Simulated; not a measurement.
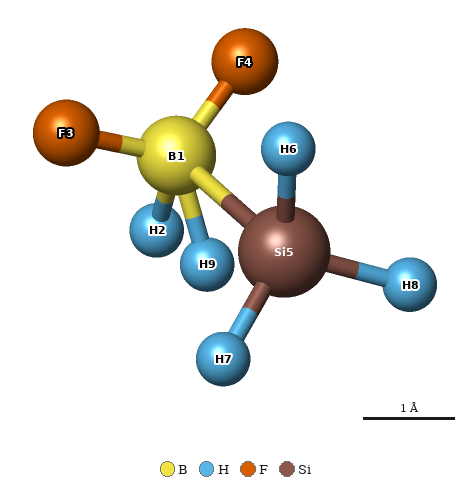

Figure 1. The input geometry (ball-and-stick view, seen at a tilt; atoms are numbered from 1 in the order of the input).

Run report: BSiH5F2, molecular dynamics (part 1 of 4)

- system: BSiH5F2
- method: RKS PBE0/def2-SVP

It belongs to a series of runs on one base structure; here: dynamics from the highest image of the converged band. Figures and captions count atoms from 1; the log counts them from 0 in places.

## The input
```yaml
crystal:
  periodic: [false, false, false]
  atoms:
    - { symbol: B, position_ang: [-0.080575, -0.222265, 0.186806] }
    - { symbol: H, position_ang: [0.291129, 0.594236, 1.22546] }
    - { symbol: F, position_ang: [0.807675, -0.011289, -0.814449] }
    - { symbol: F, position_ang: [-1.398995, -0.000102, -0.033312] }
    - { symbol: Si, position_ang: [0.12261, -2.318221, 0.790692] }
    - { symbol: H, position_ang: [-0.340832, -2.893347, -0.506755] }
    - { symbol: H, position_ang: [1.520615, -2.756495, 1.079761] }
    - { symbol: H, position_ang: [-0.784392, -2.744677, 1.897747] }
    - { symbol: H, position_ang: [0.338464, -0.437639, 1.373848] }
basis:
  gaussian: { orbitals: def2-SVP }
hamiltonian:
  xc: pbe0
md:
  timestep: 0.5
  n_steps: 200
  ensemble: nve
  temperature: 100.0
  initial_velocities: maxwell_boltzmann
  seed: 3722
```

Hardware: 2 threads of Arm Neoverse V2, 24 GiB of memory available, shared host.

Launched with:
```bash
dft run input.yaml --threads 2 --pin off --max-ram 3072MiB --backend cpu --events-out ev --progress --plain --runs-dir out
```

## Log
```
Engine: dft, aarch64-unknown-linux-gnu
Functional definition: PBE0
  parameter a = 0.25
  parameter kappa = 0.804
  parameter beta = 0.06672455060314922
  exchange = (1 - a)*pbe_x(kappa = kappa, mu = beta*pi^2/3) + a*exact_x
  correlation = pbe_c(beta = beta)
891 factors; integrals over basis functions are off by at most 3.6e-4 eV
mean field evaluation 1: about -14051.1722 eV, gradient 3.2e1 eV
mean field evaluation 2: about -14050.0016 eV, gradient 4.4e1 eV
mean field evaluation 4: about -14052.8270 eV, gradient 8.1e-1 eV
mean field evaluation 8: about -14052.8660 eV, gradient 1.9e-2 eV
mean field -14052.86598123 eV, -516.4332994356 hartree, gradient 2.3e-5 eV, S^2 0.000000; 0 other end points of the search recorded, 0 dependent functions left out
the calculation of the forces begins
reference -14052.86600555 eV, -516.4333003294 hartree; 21, 21 occupied and 64, 64 virtual orbitals, 891 factors
md step     0: t =     0.00 fs  T =   100.0 K  F+E_penalty+E_count = -14052.86598123 eV  E_kin = 0.090482 eV  conserved = -14052.77549923 eV  (24 SCF iters)
these checks for a lower state are left out or cut short: starts, cluster_reference, orbital_swaps, neighbouring_geometries, increment
891 factors; integrals over basis functions are off by at most 3.6e-4 eV
mean field evaluation 16: about -14052.8638 eV, gradient 4.3e-1 eV
mean field -14052.86429312 eV, -516.4332373985 hartree, gradient 1.2e-5 eV, S^2 0.000000; 0 other end points of the search recorded, 0 dependent functions left out
the calculation of the forces begins
reference -14052.86431746 eV, -516.4332382931 hartree; 21, 21 occupied and 64, 64 virtual orbitals, 891 factors
md step     1: t =     0.50 fs  T =    98.2 K  F+E_penalty+E_count = -14052.86429312 eV  E_kin = 0.088816 eV  conserved = -14052.77547665 eV  (23 SCF iters)
[... from here on the SCF iterations and repeated set-up lines of each step are left out, up to the last step ...]
md step     2: t =     1.00 fs  T =    92.9 K  F+E_penalty+E_count = -14052.85952466 eV  E_kin = 0.084094 eV  conserved = -14052.77543052 eV  (23 SCF iters)
md step     3: t =     1.50 fs  T =    85.1 K  F+E_penalty+E_count = -14052.85238547 eV  E_kin = 0.077017 eV  conserved = -14052.77536857 eV  (23 SCF iters)
md step     4: t =     2.00 fs  T =    75.7 K  F+E_penalty+E_count = -14052.84383915 eV  E_kin = 0.068538 eV  conserved = -14052.77530104 eV  (23 SCF iters)
md step     5: t =     2.50 fs  T =    66.0 K  F+E_penalty+E_count = -14052.83494584 eV  E_kin = 0.059708 eV  conserved = -14052.77523771 eV  (22 SCF iters)
md step     6: t =     3.00 fs  T =    56.9 K  F+E_penalty+E_count = -14052.82671129 eV  E_kin = 0.051526 eV  conserved = -14052.77518530 eV  (22 SCF iters)
md step     7: t =     3.50 fs  T =    49.5 K  F+E_penalty+E_count = -14052.81996388 eV  E_kin = 0.044813 eV  conserved = -14052.77515038 eV  (22 SCF iters)
md step     8: t =     4.00 fs  T =    44.3 K  F+E_penalty+E_count = -14052.81525892 eV  E_kin = 0.040123 eV  conserved = -14052.77513592 eV  (22 SCF iters)
md step     9: t =     4.50 fs  T =    41.6 K  F+E_penalty+E_count = -14052.81282720 eV  E_kin = 0.037685 eV  conserved = -14052.77514264 eV  (22 SCF iters)
md step    10: t =     5.00 fs  T =    41.3 K  F+E_penalty+E_count = -14052.81256335 eV  E_kin = 0.037395 eV  conserved = -14052.77516868 eV  (22 SCF iters)
md step    11: t =     5.50 fs  T =    42.9 K  F+E_penalty+E_count = -14052.81405599 eV  E_kin = 0.038846 eV  conserved = -14052.77521015 eV  (22 SCF iters)
md step    12: t =     6.00 fs  T =    45.7 K  F+E_penalty+E_count = -14052.81665407 eV  E_kin = 0.041394 eV  conserved = -14052.77525991 eV  (23 SCF iters)
md step    13: t =     6.50 fs  T =    48.9 K  F+E_penalty+E_count = -14052.81957096 eV  E_kin = 0.044260 eV  conserved = -14052.77531128 eV  (23 SCF iters)
md step    14: t =     7.00 fs  T =    51.6 K  F+E_penalty+E_count = -14052.82200721 eV  E_kin = 0.046652 eV  conserved = -14052.77535506 eV  (23 SCF iters)
md step    15: t =     7.50 fs  T =    52.9 K  F+E_penalty+E_count = -14052.82329207 eV  E_kin = 0.047910 eV  conserved = -14052.77538219 eV  (23 SCF iters)
md step    16: t =     8.00 fs  T =    52.6 K  F+E_penalty+E_count = -14052.82302154 eV  E_kin = 0.047635 eV  conserved = -14052.77538619 eV  (23 SCF iters)
md step    17: t =     8.50 fs  T =    50.6 K  F+E_penalty+E_count = -14052.82116687 eV  E_kin = 0.045804 eV  conserved = -14052.77536271 eV  (23 SCF iters)
md step    18: t =     9.00 fs  T =    47.3 K  F+E_penalty+E_count = -14052.81813346 eV  E_kin = 0.042821 eV  conserved = -14052.77531277 eV  (23 SCF iters)
md step    19: t =     9.50 fs  T =    43.7 K  F+E_penalty+E_count = -14052.81473924 eV  E_kin = 0.039496 eV  conserved = -14052.77524333 eV  (23 SCF iters)
md step    20: t =    10.00 fs  T =    40.8 K  F+E_penalty+E_count = -14052.81210151 eV  E_kin = 0.036934 eV  conserved = -14052.77516732 eV  (23 SCF iters)
md step    21: t =    10.50 fs  T =    40.2 K  F+E_penalty+E_count = -14052.81143793 eV  E_kin = 0.036339 eV  conserved = -14052.77509937 eV  (26 SCF iters)
md step    22: t =    11.00 fs  T =    42.9 K  F+E_penalty+E_count = -14052.81382632 eV  E_kin = 0.038772 eV  conserved = -14052.77505459 eV  (23 SCF iters)
md step    23: t =    11.50 fs  T =    49.7 K  F+E_penalty+E_count = -14052.81997559 eV  E_kin = 0.044933 eV  conserved = -14052.77504235 eV  (23 SCF iters)
md step    24: t =    12.00 fs  T =    60.8 K  F+E_penalty+E_count = -14052.83008177 eV  E_kin = 0.055019 eV  conserved = -14052.77506282 eV  (24 SCF iters)
md step    25: t =    12.50 fs  T =    75.9 K  F+E_penalty+E_count = -14052.84381841 eV  E_kin = 0.068709 eV  conserved = -14052.77510913 eV  (30 SCF iters)
md step    26: t =    13.00 fs  T =    94.3 K  F+E_penalty+E_count = -14052.86046026 eV  E_kin = 0.085295 eV  conserved = -14052.77516573 eV  (31 SCF iters)
md step    27: t =    13.50 fs  T =   114.8 K  F+E_penalty+E_count = -14052.87911773 eV  E_kin = 0.103902 eV  conserved = -14052.77521524 eV  (30 SCF iters)
md step    28: t =    14.00 fs  T =   136.8 K  F+E_penalty+E_count = -14052.89900709 eV  E_kin = 0.123764 eV  conserved = -14052.77524273 eV  (29 SCF iters)
md step    29: t =    14.50 fs  T =   159.6 K  F+E_penalty+E_count = -14052.91968887 eV  E_kin = 0.144450 eV  conserved = -14052.77523891 eV  (29 SCF iters)
md step    30: t =    15.00 fs  T =   183.5 K  F+E_penalty+E_count = -14052.94122061 eV  E_kin = 0.166019 eV  conserved = -14052.77520184 eV  (30 SCF iters)
md step    31: t =    15.50 fs  T =   208.9 K  F+E_penalty+E_count = -14052.96419716 eV  E_kin = 0.189060 eV  conserved = -14052.77513723 eV  (29 SCF iters)
md step    32: t =    16.00 fs  T =   237.2 K  F+E_penalty+E_count = -14052.98967604 eV  E_kin = 0.214618 eV  conserved = -14052.77505756 eV  (29 SCF iters)
md step    33: t =    16.50 fs  T =   269.7 K  F+E_penalty+E_count = -14053.01899990 eV  E_kin = 0.244020 eV  conserved = -14052.77497986 eV  (29 SCF iters)
md step    34: t =    17.00 fs  T =   307.9 K  F+E_penalty+E_count = -14053.05353810 eV  E_kin = 0.278611 eV  conserved = -14052.77492691 eV  (30 SCF iters)
md step    35: t =    17.50 fs  T =   353.0 K  F+E_penalty+E_count = -14053.09435706 eV  E_kin = 0.319432 eV  conserved = -14052.77492528 eV  (30 SCF iters)
md step    36: t =    18.00 fs  T =   405.4 K  F+E_penalty+E_count = -14053.14184030 eV  E_kin = 0.366837 eV  conserved = -14052.77500283 eV  (30 SCF iters)
md step    37: t =    18.50 fs  T =   464.3 K  F+E_penalty+E_count = -14053.19528835 eV  E_kin = 0.420103 eV  conserved = -14052.77518525 eV  (30 SCF iters)
md step    38: t =    19.00 fs  T =   527.3 K  F+E_penalty+E_count = -14053.25255979 eV  E_kin = 0.477069 eV  conserved = -14052.77549079 eV  (30 SCF iters)
md step    39: t =    19.50 fs  T =   590.1 K  F+E_penalty+E_count = -14053.30985886 eV  E_kin = 0.533944 eV  conserved = -14052.77591472 eV  (30 SCF iters)
md step    40: t =    20.00 fs  T =   647.0 K  F+E_penalty+E_count = -14053.36186936 eV  E_kin = 0.585457 eV  conserved = -14052.77641285 eV  (26 SCF iters)
md step    41: t =    20.50 fs  T =   691.4 K  F+E_penalty+E_count = -14053.40249246 eV  E_kin = 0.625612 eV  conserved = -14052.77688049 eV  (30 SCF iters)
md step    42: t =    21.00 fs  T =   717.6 K  F+E_penalty+E_count = -14053.42643104 eV  E_kin = 0.649273 eV  conserved = -14052.77715763 eV  (30 SCF iters)
md step    43: t =    21.50 fs  T =   723.3 K  F+E_penalty+E_count = -14053.43153818 eV  E_kin = 0.654471 eV  conserved = -14052.77706748 eV  (30 SCF iters)
md step    44: t =    22.00 fs  T =   712.6 K  F+E_penalty+E_count = -14053.42128424 eV  E_kin = 0.644774 eV  conserved = -14052.77650994 eV  (30 SCF iters)
md step    45: t =    22.50 fs  T =   696.7 K  F+E_penalty+E_count = -14053.40595174 eV  E_kin = 0.630370 eV  conserved = -14052.77558159 eV  (30 SCF iters)
md step    46: t =    23.00 fs  T =   692.2 K  F+E_penalty+E_count = -14053.40091066 eV  E_kin = 0.626295 eV  conserved = -14052.77461600 eV  (30 SCF iters)
md step    47: t =    23.50 fs  T =   715.5 K  F+E_penalty+E_count = -14053.42149205 eV  E_kin = 0.647432 eV  conserved = -14052.77406009 eV  (30 SCF iters)
md step    48: t =    24.00 fs  T =   776.0 K  F+E_penalty+E_count = -14053.47636862 eV  E_kin = 0.702155 eV  conserved = -14052.77421356 eV  (30 SCF iters)
md step    49: t =    24.50 fs  T =   871.1 K  F+E_penalty+E_count = -14053.56319728 eV  E_kin = 0.788171 eV  conserved = -14052.77502622 eV  (30 SCF iters)
md step    50: t =    25.00 fs  T =   987.2 K  F+E_penalty+E_count = -14053.66937176 eV  E_kin = 0.893233 eV  conserved = -14052.77613855 eV  (30 SCF iters)
md step    51: t =    25.50 fs  T =  1105.4 K  F+E_penalty+E_count = -14053.77732264 eV  E_kin = 1.000201 eV  conserved = -14052.77712199 eV  (30 SCF iters)
md step    52: t =    26.00 fs  T =  1208.3 K  F+E_penalty+E_count = -14053.87097748 eV  E_kin = 1.093276 eV  conserved = -14052.77770130 eV  (30 SCF iters)
md step    53: t =    26.50 fs  T =  1284.6 K  F+E_penalty+E_count = -14053.94011012 eV  E_kin = 1.162288 eV  conserved = -14052.77782246 eV  (29 SCF iters)
md step    54: t =    27.00 fs  T =  1330.5 K  F+E_penalty+E_count = -14053.98146305 eV  E_kin = 1.203879 eV  conserved = -14052.77758422 eV  (29 SCF iters)
md step    55: t =    27.50 fs  T =  1348.7 K  F+E_penalty+E_count = -14053.99748816 eV  E_kin = 1.220348 eV  conserved = -14052.77714038 eV  (29 SCF iters)
md step    56: t =    28.00 fs  T =  1345.6 K  F+E_penalty+E_count = -14053.99411779 eV  E_kin = 1.217485 eV  conserved = -14052.77663255 eV  (29 SCF iters)
md step    57: t =    28.50 fs  T =  1328.9 K  F+E_penalty+E_count = -14053.97859769 eV  E_kin = 1.202435 eV  conserved = -14052.77616309 eV  (29 SCF iters)
md step    58: t =    29.00 fs  T =  1306.4 K  F+E_penalty+E_count = -14053.95786415 eV  E_kin = 1.182076 eV  conserved = -14052.77578841 eV  (25 SCF iters)
md step    59: t =    29.50 fs  T =  1284.3 K  F+E_penalty+E_count = -14053.93759251 eV  E_kin = 1.162067 eV  conserved = -14052.77552522 eV  (30 SCF iters)
md step    60: t =    30.00 fs  T =  1267.1 K  F+E_penalty+E_count = -14053.92184468 eV  E_kin = 1.146481 eV  conserved = -14052.77536323 eV  (30 SCF iters)
md step    61: t =    30.50 fs  T =  1257.6 K  F+E_penalty+E_count = -14053.91314673 eV  E_kin = 1.137868 eV  conserved = -14052.77527890 eV  (30 SCF iters)
md step    62: t =    31.00 fs  T =  1257.2 K  F+E_penalty+E_count = -14053.91278812 eV  E_kin = 1.137540 eV  conserved = -14052.77524769 eV  (29 SCF iters)
md step    63: t =    31.50 fs  T =  1266.4 K  F+E_penalty+E_count = -14053.92114608 eV  E_kin = 1.145890 eV  conserved = -14052.77525569 eV  (30 SCF iters)
md step    64: t =    32.00 fs  T =  1284.9 K  F+E_penalty+E_count = -14053.93789257 eV  E_kin = 1.162592 eV  conserved = -14052.77530038 eV  (30 SCF iters)
md step    65: t =    32.50 fs  T =  1311.5 K  F+E_penalty+E_count = -14053.96205215 eV  E_kin = 1.186666 eV  conserved = -14052.77538637 eV  (29 SCF iters)
md step    66: t =    33.00 fs  T =  1344.4 K  F+E_penalty+E_count = -14053.99195911 eV  E_kin = 1.216439 eV  conserved = -14052.77551994 eV  (29 SCF iters)
md step    67: t =    33.50 fs  T =  1380.9 K  F+E_penalty+E_count = -14054.02520245 eV  E_kin = 1.249501 eV  conserved = -14052.77570179 eV  (29 SCF iters)
md step    68: t =    34.00 fs  T =  1417.7 K  F+E_penalty+E_count = -14054.05866028 eV  E_kin = 1.282738 eV  conserved = -14052.77592179 eV  (29 SCF iters)
md step    69: t =    34.50 fs  T =  1450.6 K  F+E_penalty+E_count = -14054.08870175 eV  E_kin = 1.312547 eV  conserved = -14052.77615513 eV  (29 SCF iters)
md step    70: t =    35.00 fs  T =  1475.7 K  F+E_penalty+E_count = -14054.11160278 eV  E_kin = 1.335240 eV  conserved = -14052.77636284 eV  (29 SCF iters)
md step    71: t =    35.50 fs  T =  1489.4 K  F+E_penalty+E_count = -14054.12417113 eV  E_kin = 1.347676 eV  conserved = -14052.77649540 eV  (29 SCF iters)
md step    72: t =    36.00 fs  T =  1489.8 K  F+E_penalty+E_count = -14054.12451071 eV  E_kin = 1.348009 eV  conserved = -14052.77650207 eV  (29 SCF iters)
md step    73: t =    36.50 fs  T =  1477.0 K  F+E_penalty+E_count = -14054.11277163 eV  E_kin = 1.336425 eV  conserved = -14052.77634661 eV  (29 SCF iters)
md step    74: t =    37.00 fs  T =  1454.0 K  F+E_penalty+E_count = -14054.09165619 eV  E_kin = 1.315631 eV  conserved = -14052.77602484 eV  (30 SCF iters)
md step    75: t =    37.50 fs  T =  1426.6 K  F+E_penalty+E_count = -14054.06641205 eV  E_kin = 1.290831 eV  conserved = -14052.77558107 eV  (29 SCF iters)
md step    76: t =    38.00 fs  T =  1402.4 K  F+E_penalty+E_count = -14054.04407488 eV  E_kin = 1.268961 eV  conserved = -14052.77511431 eV  (24 SCF iters)
md step    77: t =    38.50 fs  T =  1389.4 K  F+E_penalty+E_count = -14054.03191181 eV  E_kin = 1.257154 eV  conserved = -14052.77475776 eV  (30 SCF iters)
md step    78: t =    39.00 fs  T =  1393.4 K  F+E_penalty+E_count = -14054.03539446 eV  E_kin = 1.260763 eV  conserved = -14052.77463191 eV  (30 SCF iters)
md step    79: t =    39.50 fs  T =  1416.4 K  F+E_penalty+E_count = -14054.05640200 eV  E_kin = 1.281612 eV  conserved = -14052.77479027 eV  (30 SCF iters)
md step    80: t =    40.00 fs  T =  1455.8 K  F+E_penalty+E_count = -14054.09244467 eV  E_kin = 1.317255 eV  conserved = -14052.77518982 eV  (29 SCF iters)
md step    81: t =    40.50 fs  T =  1504.8 K  F+E_penalty+E_count = -14054.13732236 eV  E_kin = 1.361613 eV  conserved = -14052.77570929 eV  (29 SCF iters)
md step    82: t =    41.00 fs  T =  1554.7 K  F+E_penalty+E_count = -14054.18294666 eV  E_kin = 1.406743 eV  conserved = -14052.77620394 eV  (29 SCF iters)
md step    83: t =    41.50 fs  T =  1597.0 K  F+E_penalty+E_count = -14054.22152643 eV  E_kin = 1.444963 eV  conserved = -14052.77656348 eV  (28 SCF iters)
md step    84: t =    42.00 fs  T =  1625.2 K  F+E_penalty+E_count = -14054.24727825 eV  E_kin = 1.470540 eV  conserved = -14052.77673836 eV  (29 SCF iters)
md step    85: t =    42.50 fs  T =  1636.2 K  F+E_penalty+E_count = -14054.25723377 eV  E_kin = 1.480497 eV  conserved = -14052.77673652 eV  (29 SCF iters)
md step    86: t =    43.00 fs  T =  1629.7 K  F+E_penalty+E_count = -14054.25118003 eV  E_kin = 1.474579 eV  conserved = -14052.77660057 eV  (29 SCF iters)
md step    87: t =    43.50 fs  T =  1607.7 K  F+E_penalty+E_count = -14054.23104931 eV  E_kin = 1.454666 eV  conserved = -14052.77638346 eV  (29 SCF iters)
md step    88: t =    44.00 fs  T =  1573.8 K  F+E_penalty+E_count = -14054.20010938 eV  E_kin = 1.423974 eV  conserved = -14052.77613514 eV  (29 SCF iters)
md step    89: t =    44.50 fs  T =  1532.1 K  F+E_penalty+E_count = -14054.16219024 eV  E_kin = 1.386296 eV  conserved = -14052.77589378 eV  (29 SCF iters)
md step    90: t =    45.00 fs  T =  1486.9 K  F+E_penalty+E_count = -14054.12107372 eV  E_kin = 1.345389 eV  conserved = -14052.77568430 eV  (29 SCF iters)
md step    91: t =    45.50 fs  T =  1441.8 K  F+E_penalty+E_count = -14054.08007958 eV  E_kin = 1.304561 eV  conserved = -14052.77551895 eV  (29 SCF iters)
md step    92: t =    46.00 fs  T =  1399.7 K  F+E_penalty+E_count = -14054.04184690 eV  E_kin = 1.266447 eV  conserved = -14052.77539967 eV  (29 SCF iters)
md step    93: t =    46.50 fs  T =  1362.7 K  F+E_penalty+E_count = -14054.00829138 eV  E_kin = 1.232971 eV  conserved = -14052.77532011 eV  (26 SCF iters)
md step    94: t =    47.00 fs  T =  1332.2 K  F+E_penalty+E_count = -14053.98070677 eV  E_kin = 1.205440 eV  conserved = -14052.77526684 eV  (27 SCF iters)
md step    95: t =    47.50 fs  T =  1309.4 K  F+E_penalty+E_count = -14053.95996100 eV  E_kin = 1.184733 eV  conserved = -14052.77522777 eV  (28 SCF iters)
md step    96: t =    48.00 fs  T =  1294.7 K  F+E_penalty+E_count = -14053.94668387 eV  E_kin = 1.171485 eV  conserved = -14052.77519853 eV  (27 SCF iters)
md step    97: t =    48.50 fs  T =  1288.8 K  F+E_penalty+E_count = -14053.94132794 eV  E_kin = 1.166137 eV  conserved = -14052.77519071 eV  (27 SCF iters)
md step    98: t =    49.00 fs  T =  1291.7 K  F+E_penalty+E_count = -14053.94399062 eV  E_kin = 1.168757 eV  conserved = -14052.77523360 eV  (27 SCF iters)
md step    99: t =    49.50 fs  T =  1302.6 K  F+E_penalty+E_count = -14053.95398702 eV  E_kin = 1.178624 eV  conserved = -14052.77536313 eV  (28 SCF iters)
md step   100: t =    50.00 fs  T =  1319.3 K  F+E_penalty+E_count = -14053.96934245 eV  E_kin = 1.193744 eV  conserved = -14052.77559892 eV  (27 SCF iters)
md step   101: t =    50.50 fs  T =  1338.0 K  F+E_penalty+E_count = -14053.98654586 eV  E_kin = 1.210626 eV  conserved = -14052.77591984 eV  (27 SCF iters)
md step   102: t =    51.00 fs  T =  1353.5 K  F+E_penalty+E_count = -14054.00092617 eV  E_kin = 1.224677 eV  conserved = -14052.77624932 eV  (27 SCF iters)
md step   103: t =    51.50 fs  T =  1360.9 K  F+E_penalty+E_count = -14054.00782161 eV  E_kin = 1.231346 eV  conserved = -14052.77647576 eV  (28 SCF iters)
md step   104: t =    52.00 fs  T =  1356.9 K  F+E_penalty+E_count = -14054.00427968 eV  E_kin = 1.227792 eV  conserved = -14052.77648783 eV  (27 SCF iters)
md step   105: t =    52.50 fs  T =  1342.2 K  F+E_penalty+E_count = -14053.99066880 eV  E_kin = 1.214433 eV  conserved = -14052.77623566 eV  (28 SCF iters)
md step   106: t =    53.00 fs  T =  1321.3 K  F+E_penalty+E_count = -14053.97134922 eV  E_kin = 1.195577 eV  conserved = -14052.77577222 eV  (28 SCF iters)
md step   107: t =    53.50 fs  T =  1302.5 K  F+E_penalty+E_count = -14053.95379060 eV  E_kin = 1.178538 eV  conserved = -14052.77525307 eV  (27 SCF iters)
```

Cost: the PBE0/def2-SVP dynamics run behind this (9 atoms in its input) took 4.3 min of wall time on 2 threads of Arm Neoverse V2. The machine was shared, and the program was a development build.
